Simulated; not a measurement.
# Band gap of SnSeS (1T monolayer (Janus)) from density functionals to GW

Wanted: a ladder of band gaps for SnSeS (1T monolayer (Janus)), from density functionals to G0W0.

Program: an electronic-structure code. Level of theory: density functionals, hybrids and G0W0, plane waves, PAW. Results are calculated unless marked as measured.

## Step 1: Starting point

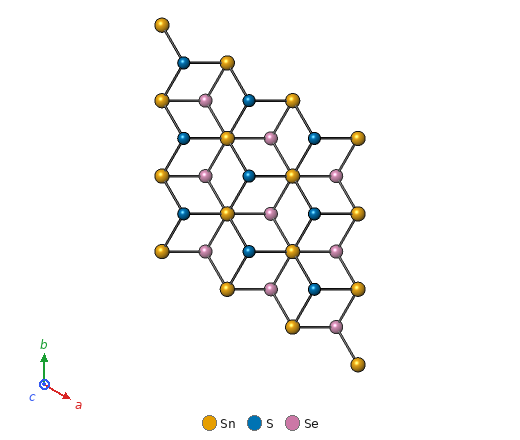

Start, viewed from above; tin orange, sulfur blue, selenium pink. 3×3×1 cells are drawn. Some periodic images of atoms are drawn too.

The cell holds 3 atoms: 1 Sn, 1 S and 1 Se. Its edges and angles: a = 3.788 Å, b = 3.788 Å, c = 29.300 Å, α = 90.0°, β = 90.0°, γ = 120.0°. Vacuum lies along c.

Coordinates:

```cif
data_structure
_symmetry_space_group_name_H-M 'P 1'
_symmetry_Int_Tables_number 1
_cell_length_a 3.7883
_cell_length_b 3.7883
_cell_length_c 29.3000
_cell_angle_alpha 90.000
_cell_angle_beta 90.000
_cell_angle_gamma 120.000
_cell_volume 364.16
loop_
_atom_site_label
_atom_site_type_symbol
_atom_site_fract_x
_atom_site_fract_y
_atom_site_fract_z
_atom_site_occupancy
Sn1 Sn 0.00000 0.00000 0.50267 1
S2 S 0.33333 0.66667 0.55238 1
Se3 Se 0.66667 0.33333 0.44762 1
```

The structure was relaxed with PBE. The runs that relaxed it are not among those shown. The Coulomb interaction is cut off across the vacuum.

The logs state that the PAW files were generated under PBE.

## Step 2: PBE on the 6×6×1 mesh

Levels along a band path and on the mesh show where this functional puts the band edges.

This step: DFT, PBE, plane waves, PAW; PAW set soft_1.

File input.yaml:

```yaml
crystal:
  lattice:
    - [3.7883324457, 0.0, 0.0]
    - [-1.8941662229, 3.280792136, 0.0]
    - [0.0, 0.0, 29.3]
  atoms:
    - { symbol: Sn, position: [0.0, 0.0, 0.5026720531] }
    - { symbol: S, position: [0.3333333333, 0.6666666667, 0.5523797942] }
    - { symbol: Se, position: [0.6666666667, 0.3333333333, 0.4476202058] }
  periodic: [true, true, false]
kpoints:
  mp_grid: { grid: [6, 6, 1] }
  band_path:
    path:
      - [0, 0, 0]
      - [0.5, 0, 0]
      - [0.3333333333333, 0.3333333333333, 0]
      - [0, 0, 0]
    npoints: 10
hamiltonian:
  xc: pbe
  pseudopotentials: { kind: paw, paw: { folder: soft_1 } }
scf:
  occupations: { method: fermi_dirac, width: 0.02 }
  n_extra_bands: 5
output:
  eigenvalues: true
  forces: true
  stress: true
  write_density: true
  write_potential: true
  elf: true
  volumetric_format: npy
```

Command:

```console
dft run input.yaml --threads 8 --pin off --max-ram 17510MiB --backend cpu --events-out ev --progress --plain --runs-dir out
```

Numbers of over 12 decimals in the logs are rounded to 6 here.

Output:

```text
scf.n_extra_bands = 5 over 18 filled bands (N_el = 36.0): the run solves 23 bands
Engine: dft, aarch64-unknown-linux-gnu
Pseudopotentials: kind: paw
Pseudopotential: Sn, paw, valence charge 14, recommended cutoff 420 eV (normal), soft_1/Sn.paw
Pseudopotential: S, paw, valence charge 6, recommended cutoff 420 eV (normal), soft_1/S.paw
Pseudopotential: Se, paw, valence charge 16, recommended cutoff 420 eV (normal), soft_1/Se.paw
Functional definition: PBE
  parameter kappa = 0.804
  parameter beta = 0.066725
  exchange = pbe_x(kappa = kappa, mu = beta*pi^2/3)
  correlation = pbe_c(beta = beta)
Crystal: 3 atoms, lattice volume = 364.162 Å³
Basis set: ecut = 420 eV, 7093 PW (Γ), exchange–correlation on 54×54×400 points (8 copies of the dense FFT grid, shifted against one another)
Bands: 23, of which v1, the nominal top of the filled ones, is band 18 counted from 1 (17 counted from 0)
Symmetry: 6 space group operations
Space group: P3m1 (ITA 156), of the structure as read, at distance tolerance 7.1e-5 Å
k-points: 7 of 36 (time reversal used)
Non-local potential: Sn, projectors of the file, l = 0: 2, l = 1: 2, l = 2: 2, l = 3: 1
Non-local potential: S, projectors of the file, l = 0: 2, l = 1: 2, l = 2: 1
Non-local potential: Se, projectors of the file, l = 0: 2, l = 1: 2, l = 2: 3, l = 3: 1
PAW form: soft (Blöchl's): semilocal exchange-correlation on the pseudo side does not see the compensation charge
PAW one-centre angular grid: Sn, 590 points (default); XC on 64 Gauss nodes
PAW one-centre angular grid: S, 110 points (default); XC on 64 Gauss nodes
PAW one-centre angular grid: Se, 590 points (default); XC on 64 Gauss nodes
Initial density: superposition of atomic densities (neutral atoms: chi_scale 0, normalization atom)
Initial wavefunctions: pseudopotential atomic-orbital guess
Functional: x = pbe(κ = 0.804, μ = 0.219515), c = pbe(β = 0.066725)
SCF iter   1: F=—  HF=-12396.885774 eV  |F-HF|=—  |Δ(HF+E_count)|=         —  Δρ=1.61e-2  dr2=1.56e0  ethr=3.10e-3  ⟨swp⟩=16.3  Hψ=1443  notcnv=0
preconditioner: auto → none  [insulator: Δε(μ)=1.218 eV  Ē_g=15.707 eV  σ=0.020 eV  W_gap=1.00  n_scr=16 (ndim 8)  ℏωp=9.9 eV  f_vac=0.763  D(μ)=0.00/eV (n_scr^D=0)  ε∞_Penn≈1.4]
SCF iter   2: F=—  HF=-12396.639117 eV  |F-HF|=—  |Δ(HF+E_count)|=   2.47e-1  Δρ=9.25e-3  dr2=1.26e0  ethr=3.10e-3  ⟨swp⟩=5.1  Hψ=441  notcnv=0  defer=7
SCF iter   3: F=—  HF=-12396.716999 eV  |F-HF|=—  |Δ(HF+E_count)|=   7.79e-2  Δρ=8.13e-3  dr2=2.35e0  ethr=3.10e-3  ⟨swp⟩=4.7  Hψ=298  notcnv=0  defer=6
SCF iter   4: F=—  HF=-12396.480234 eV  |F-HF|=—  |Δ(HF+E_count)|=   2.37e-1  Δρ=3.83e-3  dr2=1.14e-1  ethr=3.10e-3  ⟨swp⟩=3.7  Hψ=245  notcnv=0  defer=6
SCF iter   5: F=—  HF=-12396.469429 eV  |F-HF|=—  |Δ(HF+E_count)|=   1.08e-2  Δρ=1.68e-3  dr2=8.49e-3  ethr=3.16e-4  ⟨swp⟩=3.9  Hψ=300  notcnv=0  defer=6
SCF iter   6: F=—  HF=-12396.469991 eV  |F-HF|=—  |Δ(HF+E_count)|=   5.63e-4  Δρ=3.51e-4  dr2=5.08e-4  ethr=2.36e-5  ⟨swp⟩=3.3  Hψ=304  notcnv=0  defer=6
SCF iter   7: F=—  HF=-12396.470041 eV  |F-HF|=—  |Δ(HF+E_count)|=   4.92e-5  Δρ=7.50e-5  dr2=2.70e-5  ethr=1.41e-6  ⟨swp⟩=3.1  Hψ=258  notcnv=0  defer=6
SCF iter   8: F=—  HF=-12396.470002 eV  |F-HF|=—  |Δ(HF+E_count)|=   3.83e-5  Δρ=2.60e-5  dr2=4.24e-6  ethr=7.50e-8  ⟨swp⟩=3.3  Hψ=347  notcnv=0  defer=6
SCF iter   9: F=—  HF=-12396.470002 eV  |F-HF|=—  |Δ(HF+E_count)|=   4.08e-7  Δρ=9.63e-6  dr2=4.50e-7  ethr=1.18e-8  ⟨swp⟩=2.9  Hψ=292  notcnv=0  defer=6
SCF iter  10: F=-12396.470002 eV  HF=-12396.470002 eV  |F-HF|=4.28e-8  |Δ(HF+E_count)|=   9.60e-8  Δρ=2.73e-6  dr2=5.19e-8  ethr=2.78e-10  ⟨swp⟩=25.4  Hψ=1755  notcnv=0
SCF 1 converged in 10 iterations: F = -12396.470002 eV  dr2 = 5.19e-8
[...]
NSCF: frozen V_eff on 31 k-points
SCF converged after 10 iterations
Free energy (F): -12396.470002 eV
Harris-Foulkes:  -12396.470002 eV  (|F-HF|=4.28e-8)
Internal energy: -12396.470002 eV  (E = F + TS)
E sigma→0 (E₀):  -12396.470002 eV
Fermi energy:    -5.768610 eV
--- Per-component energies (eV) ---
  E_band       = -979.896990
  E_kinetic    = 382.990753
  E_local      = -59618.023066  (includes V_loc(G=0)·N_el)
  E_nonlocal   = -174.887020
  E_hartree    = 29602.954227
  E_xc         = -298.188118
  E_vxc        = -251.234754  (∫ρ·V_xc dr)
  E_paw        = -7110.303987  (= ΣΔE_a)
  E_vpaw       = -524.629829  (= ΣTr[D̂ρ^β])
  E_aug_tail   = -0.000088  (compensation charges beyond the density's cutoff)
  E_ewald      = 24818.987297
  E_smearing   = -0.000000  (= −TS)
  E_closure    = 0.000000  (closes the sum)
  Σ components = -12396.470002   (vs F -12396.470002, Δ=0.00e0)
--- Forces (eV/Å), atoms counted from 1 ---
  atom   1  Sn    -0.00000000    -0.00000000     0.00096468
  atom   2  S      0.00000000     0.00000000    -0.00148118
  atom   3  Se     0.00000000    -0.00000000     0.00052967
  max |Σ_I F_I| component: 1.32e-5 eV/Å
--- 2D stress c σ (N/m, compression-positive) ---
       -0.002781       0.000000       0.000000
        0.000000      -0.002781       0.000000
        0.000000       0.000000       0.000000
  P = ½ c Tr σ = -0.0028 N/m
--- Band table (eV; the first three rows and the last of 7) ---
  k-point 0: bands = [... 14 lower, -7.1457, -7.1457, -6.2524, -6.2524, -4.5988, -2.9804, -1.4559, -1.4559, ... 1 higher]
  k-point 1: bands = [... 14 lower, -7.6411, -7.4674, -7.1672, -6.3102, -3.9810, -2.2162, -1.1833 (-1.1833°), -0.9099, ... 1 higher]
  k-point 2: bands = [... 14 lower, -8.4407, -8.3477, -6.9789, -6.5292, -4.7787, -1.9089, -0.5746 (-0.5746°), -0.3195, ... 1 higher]
  k-point 6: bands = [... 14 lower, -9.7748, -9.4854, -7.1600, -7.0216, -4.2243, -0.7617, -0.6465, 0.4700, ... 1 higher]
  ° read free of the cell's end (the report's vacuum.weakly_bound_levels)
```

The job ended after 3 s (8 threads of Arm Neoverse V1, shared host; peak memory 0.79 GiB; 21 s of CPU time).

In the SCF lines HF is the Harris–Foulkes energy and dr2 the Hartree energy of the density residual, in eV; the loop may stop once dr2 is under the threshold and the program's other checks hold. Hψ counts applications of the Hamiltonian.

This step gave:

```
filled bands                    : 18
gap                             : 0.9725 eV
valence top at                  : Γ
conduction bottom at            : M
least direct gap                : 1.365 eV
cell height                     : 29.30 Å
thickness between outer atoms   : 3.069 Å
ionisation potential (top face) : 6.422 eV
electron affinity (top face)    : 5.449 eV
```

Over mesh and path the gap is 0.973 eV, from k = Γ to k = (0.500, 0.000, 0.000). The least direct gap found is 1.365 eV, at k = (0.500, 0.000, 0.000).

## Step 3: PBE+SOC on the 9×9×1 mesh

This run has two-component orbitals with spin-orbit coupling.

This step: DFT, PBE with spin-orbit coupling, plane waves, PAW; PAW set soft_1.

input.yaml: that of step 2 with these lines changed.

```diff
@@ -11,3 +11,3 @@
 kpoints:
-  mp_grid: { grid: [6, 6, 1] }
+  mp_grid: { grid: [9, 9, 1] }
   band_path:
@@ -21,6 +21,9 @@
   xc: pbe
-  pseudopotentials: { kind: paw, paw: { folder: soft_1 } }
+  pseudopotentials: { kind: paw_fr, paw: { folder: soft_1 } }
 scf:
   occupations: { method: fermi_dirac, width: 0.02 }
-  n_extra_bands: 5
+  n_extra_bands: 10
+magnetization:
+  noncollinear: true
+  spin_orbit: true
 output:
```

Output:

```text
[...]
non-collinear run that drives no moment, with spin-orbit: no starting moment large enough to seed its density (crystal.atoms[].spin), no starting occupations that ask for one, no magnetisation constraint and no magnetic field, so the semilocal B_xc is pinned to zero
Crystal: 3 atoms, lattice volume = 364.162 Å³
Basis set: ecut = 420 eV, 7093 PW (Γ), exchange–correlation on 54×54×400 points (8 copies of the dense FFT grid, shifted against one another)
Bands: 46, of which v1, the nominal top of the filled ones, is band 36 counted from 1 (35 counted from 0)
Symmetry: 6 space group operations + 6 with time reversal
[...]
k-points: 12 of 81 (time reversal used)
Projection manifold: j_resolved (fully-relativistic pseudo-atomic orbitals)
[...]
--- Forces (eV/Å), atoms counted from 1 ---
  atom   1  Sn    -0.00000000    -0.00000000     0.01259525
  atom   2  S      0.00000000     0.00000000     0.00008465
  atom   3  Se    -0.00000000    -0.00000000    -0.01272396
  max |Σ_I F_I| component: 4.41e-5 eV/Å
--- 2D stress c σ (N/m, compression-positive) ---
       -0.047893       0.000000       0.000000
        0.000000      -0.047893       0.000000
        0.000000       0.000000       0.000000
  P = ½ c Tr σ = -0.0479 N/m
--- Band table (eV; the first three rows and the last of 12) ---
  k-point 0: bands = [... 32 lower, -6.3876, -6.3876, -6.1181, -6.1181, -4.5901, -4.5901, -3.0246, -3.0246, ... 6 higher]
  k-point 1: bands = [... 32 lower, -6.9501, -6.8954, -6.2600, -6.2497, -4.1391, -4.0797, -2.4691, -2.4109, ... 6 higher]
  k-point 2: bands = [... 32 lower, -7.1121, -7.0990, -6.3740, -6.3685, -4.1634, -4.1166, -2.1345, -2.0679, ... 6 higher]
  k-point 11: bands = [... 32 lower, -7.2274, -7.1203, -7.0248, -7.0053, -4.2593, -4.1864, -0.8823, -0.7642, ... 6 higher]
  ° read free of the cell's end (the report's vacuum.weakly_bound_levels)
[key lines of the parts left out:]
SCF converged after 9 iterations
Magnetization: |M| = 0.0000 μB,  M = (+0.0000, +0.0000, +0.0000) μB
Free energy (F): -12398.786932 eV
Fermi energy:    -5.685253 eV
```

The job ended after 27 s (8 threads; peak memory 2.4 GiB).

Numbers from this step:

```
filled bands                    : 36
gap                             : 0.8445 eV
valence top at                  : Γ
conduction bottom at            : M
least direct gap                : 1.357 eV
cell height                     : 29.30 Å
thickness between outer atoms   : 3.069 Å
ionisation potential (top face) : 6.290 eV
electron affinity (top face)    : 5.446 eV
```

Over mesh and path the gap is 0.844 eV, from k = Γ to k = (0.500, 0.000, 0.000). The least direct gap found is 1.357 eV, at k = (0.500, 0.000, 0.000). On the 9×9×1 mesh alone the same run gives 0.895 eV, so that mesh misses an edge of PBE+SOC: 0.895 − 0.844 = +0.051 eV. PBE+SOC against PBE: 0.844 − 0.973 = −0.129 eV. The runs also differ in mesh (6×6×1 and 9×9×1), so how much of this comes from spin-orbit coupling alone is not known. The program's warnings for this run: xc potential rough in thin density.

## Step 4: r2SCAN on the 9×9×1 mesh

r2SCAN is a meta-GGA: it depends on the kinetic-energy density as well as on the density and its gradient.

This step: DFT, r2SCAN, plane waves, PAW; PAW set soft_1.

File input.yaml:

```yaml
crystal:
  lattice:
    - [3.7883324457, 0.0, 0.0]
    - [-1.8941662229, 3.280792136, 0.0]
    - [0.0, 0.0, 29.3]
  atoms:
    - { symbol: Sn, position: [0.0, 0.0, 0.5026720531] }
    - { symbol: S, position: [0.3333333333, 0.6666666667, 0.5523797942] }
    - { symbol: Se, position: [0.6666666667, 0.3333333333, 0.4476202058] }
  periodic: [true, true, false]
kpoints:
  mp_grid: { grid: [9, 9, 1] }
  band_path:
    path: [[0.0, 0.0, 0.0], [0.5, 0.0, 0.0], [0.3333333333, 0.3333333333, 0.0]]
    npoints: 1
hamiltonian:
  xc: r2scan
  pseudopotentials: { kind: paw, paw: { folder: soft_1 } }
scf:
  occupations: { method: fixed }
  n_extra_bands: 5
output:
  eigenvalues: true
  forces: true
  stress: true
```

Output:

```text
[...]
Crystal: 3 atoms, lattice volume = 364.162 Å³
Basis set: ecut = 500 eV, 9107 PW (Γ), exchange–correlation on 120×120×864 points (64 copies of the dense FFT grid, shifted against one another)
Bands: 23, of which v1, the nominal top of the filled ones, is band 18 counted from 1 (17 counted from 0)
Symmetry: 6 space group operations
[...]
k-point 1: bands = [... 14 lower, -7.7596, -7.5948, -7.2330, -6.5904, -4.0579, -2.1890, -1.3946 (-1.3947°), -1.0709, ... 1 higher]
  k-point 2: bands = [... 14 lower, -8.2739, -8.2611, -7.4403, -6.6993, -4.1303, -1.8419, -0.5028 (-0.5028°), -0.4849, ... 1 higher]
  k-point 11: bands = [... 14 lower, -10.1583, -9.8880, -7.4955, -7.3593, -4.2287, -0.5390, -0.4284, 0.7075, ... 1 higher]
  ° read free of the cell's end (the report's vacuum.weakly_bound_levels)
[key lines of the parts left out:]
SCF converged after 11 iterations
Free energy (F): -12423.927514 eV
Fermi energy:    -6.574986 eV
P = ½ c Tr σ = -1.2625 N/m
```

Run time: 6.2 s. Hardware: 8 threads; peak memory 1.5 GiB.

This step gave:

```
gap                             : 1.267 eV
valence top at                  : Γ
conduction bottom at            : M
least direct gap                : 1.666 eV
ionisation potential (top face) : 6.730 eV
electron affinity (top face)    : 5.463 eV
```

Over mesh and listed points the gap is 1.267 eV, from k = Γ to k = (0.500, 0.000, 0.000). The least direct gap found is 1.666 eV, at k = (0.500, 0.000, 0.000). On the 9×9×1 mesh alone the same run gives 1.329 eV, so that mesh misses an edge of r2SCAN: 1.329 − 1.267 = +0.062 eV. r2SCAN against PBE: 1.267 − 0.973 = +0.294 eV. The runs also differ in mesh (6×6×1 and 9×9×1) and plane-wave cutoff (420 eV and 500 eV), so how much of this comes from the functional alone is not known.

## Step 5: HSE06 on the 6×6×1 mesh

HSE06 mixes in a quarter of exact exchange at short range.

This step: DFT, HSE06, plane waves, PAW; PAW set soft_1.

input.yaml: that of step 4 with these lines changed.

```diff
@@ -11,3 +11,3 @@
 kpoints:
-  mp_grid: { grid: [9, 9, 1] }
+  mp_grid: { grid: [6, 6, 1] }
   band_path:
@@ -16,3 +16,3 @@
 hamiltonian:
-  xc: r2scan
+  xc: hse06
   pseudopotentials: { kind: paw, paw: { folder: soft_1 } }
@@ -21,5 +21,8 @@
   n_extra_bands: 5
+  convergence: { dr2_threshold: 1.0e-10 }
 output:
   eigenvalues: true
-  forces: true
-  stress: true
+  write_density: true
+  write_potential: true
+  elf: true
+  volumetric_format: npy
```

Output:

```text
[...]
davidson cushion auto → on  (no smearing: the cushion is to keep the highest requested band from converging to the state above it; pin scf.eigensolver.cushion to override)
Crystal: 3 atoms, lattice volume = 364.162 Å³
Basis set: ecut = 420 eV, 7093 PW (Γ)
Bands: 23, of which v1, the nominal top of the filled ones, is band 18 counted from 1 (17 counted from 0)
Symmetry: 6 space group operations
[...]
k-points: 7 of 36 (time reversal used)
[...]
k-point 0: bands = [... 14 lower, -7.8204, -7.8204, -6.8119, -6.8119, -4.3805, -2.7045, -1.0628, -1.0628, ... 1 higher]
  k-point 1: bands = [... 14 lower, -8.3580, -8.1358, -7.8649, -6.8747, -3.7325, -1.9008, -0.8131, -0.4624, ... 1 higher]
  k-point 2: bands = [... 14 lower, -9.2486, -9.1311, -7.6732, -7.1179, -4.5998, -1.5707, -0.2296, 0.1835, ... 1 higher]
  k-point 6: bands = [... 14 lower, -10.7096, -10.3717, -7.8672, -7.6779, -3.9778, -0.3620, -0.2115, 1.0420, ... 1 higher]
  the weakly bound empty levels are not read free of the cell's end (exact_exchange)
[key lines of the parts left out:]
Free energy (F): -12402.605573 eV
Fermi energy:    -6.811863 eV
```

Run time: 44 s. Hardware: 8 threads; peak memory 5.3 GiB; 5.3 min of CPU time.

Numbers from this step:

- gap: 1.668 eV
- valence top at: Γ
- conduction bottom at: M
- least direct gap: 2.104 eV
- ionisation potential (top face): 6.977 eV
- electron affinity (top face): 5.310 eV
- exact-exchange fraction: 0.25

Over mesh and listed points the gap is 1.668 eV, from k = Γ to k = (0.500, 0.000, 0.000). The least direct gap found is 2.104 eV, at k = (0.500, 0.000, 0.000). HSE06 against PBE: 1.668 − 0.973 = +0.695 eV, with the same mesh, files and cutoff, and both edges at the same k points. The program's warnings for this run: xc potential rough in thin density.

## Step 6: PBE0 on the 6×6×1 mesh

PBE0 mixes in a quarter of exact exchange at all distances.

This step: DFT, PBE0, plane waves, PAW; PAW set soft_1.

input.yaml: that of step 5 with these lines changed.

```diff
@@ -16,3 +16,3 @@
 hamiltonian:
-  xc: hse06
+  xc: pbe0
   pseudopotentials: { kind: paw, paw: { folder: soft_1 } }
@@ -21,8 +21,3 @@
   n_extra_bands: 5
-  convergence: { dr2_threshold: 1.0e-10 }
 output:
   eigenvalues: true
-  write_density: true
-  write_potential: true
-  elf: true
-  volumetric_format: npy
```

Output:

```text
[...]
Crystal: 3 atoms, lattice volume = 364.162 Å³
Basis set: ecut = 420 eV, 7093 PW (Γ)
Bands: 23, of which v1, the nominal top of the filled ones, is band 18 counted from 1 (17 counted from 0)
Symmetry: 6 space group operations
[...]
k-points: 7 of 36 (time reversal used)
[...]
k-point 0: bands = [... 14 lower, -8.1826, -8.1826, -7.1574, -7.1574, -4.0691, -2.3787, -0.6999, -0.6999, ... 1 higher]
  k-point 1: bands = [... 14 lower, -8.7282, -8.5103, -8.2453, -7.2226, -3.3922, -1.5608, -0.4657, -0.0901, ... 1 higher]
  k-point 2: bands = [... 14 lower, -9.6450, -9.5092, -8.0499, -7.4747, -4.2616, -1.2241, 0.1261, 0.5632, ... 1 higher]
  k-point 6: bands = [... 14 lower, -11.1251, -10.7752, -8.2473, -8.0500, -3.6162, 0.0041, 0.1577, 1.4276, ... 1 higher]
  the weakly bound empty levels are not read free of the cell's end (exact_exchange)
[key lines of the parts left out:]
Free energy (F): -12401.980119 eV
Fermi energy:    -7.157404 eV
```

The job ended after 44 s (8 threads; peak memory 5.3 GiB; 5.3 min of CPU time).

This step gave:

| Quantity | Value |
| --- | --- |
| gap | 2.346 eV |
| valence top at | Γ |
| conduction bottom at | M |
| least direct gap | 2.794 eV |
| ionisation potential (top face) | 7.326 eV |
| electron affinity (top face) | 4.980 eV |
| exact-exchange fraction | 0.25 |

Over mesh and listed points the gap is 2.346 eV, from k = Γ to k = (0.500, 0.000, 0.000). The least direct gap found is 2.794 eV, at k = (0.500, 0.000, 0.000). PBE0 against HSE06: 2.346 − 1.668 = +0.678 eV, with the same mesh, files and cutoff, and both edges at the same k points.

(Part 1 of 2 ends here.)

[Paths, hosts, dates, memory and timing lines, banners, echoed tables and standing remarks are left out of the program output.]

[Logs are printed without paths, hosts, clocks, repeated set-up lines and the standing remarks that a program may print on its own settings, such as how far it seeks lower states.]

[Runs of the session that timed out or met a known fault of the program may be left out.]

[Cells called generated may have been cut or substituted from an entry of the Crystallography Open Database or the Materials Project.]

[Hosts, paths, dates, database ids (printed as entryN), source tags and the programs' standing remarks are cut or masked in the printed files.]
